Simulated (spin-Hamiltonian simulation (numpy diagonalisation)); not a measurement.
# Simulated EPR of trapped hydrogen

The curve is the simulated first-derivative EPR signal of a trapped hydrogen atom in a powder at 9.3 GHz. The parameters are chosen ones, not those of a real sample.

Parameters: spin S = 1/2; g = 2.0039; A(¹H) = 1260 MHz; line width 0.8 mT from peak to peak.

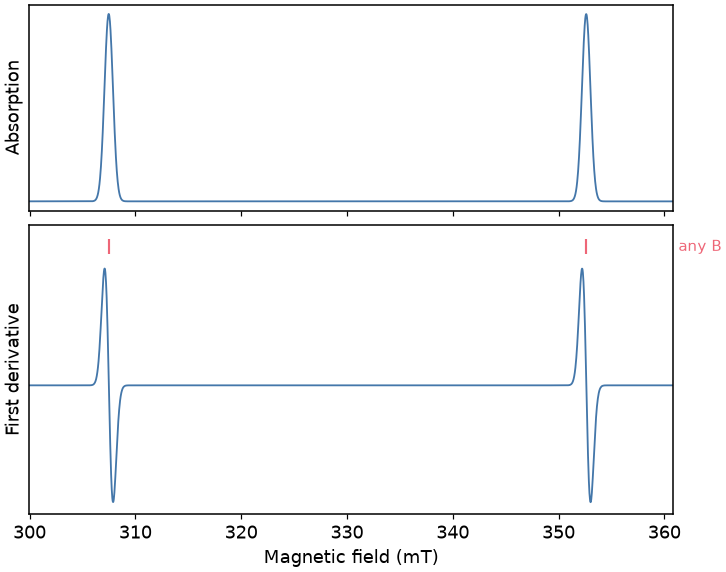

The marks above the curve show the computed positions, which hardly depend on the direction of the field, the nucleus included. There are two lines because the ¹H nucleus, with spin 1/2, has 2I + 1 = 2 orientations. The outermost centres lie at 307.5 and 352.6 mT, 45.13 mT a step, so A = g μ_B ΔB / h = 1266 MHz in size. The value put in is 1260 MHz; the formula is exact only for couplings that are small beside the microwave quantum.
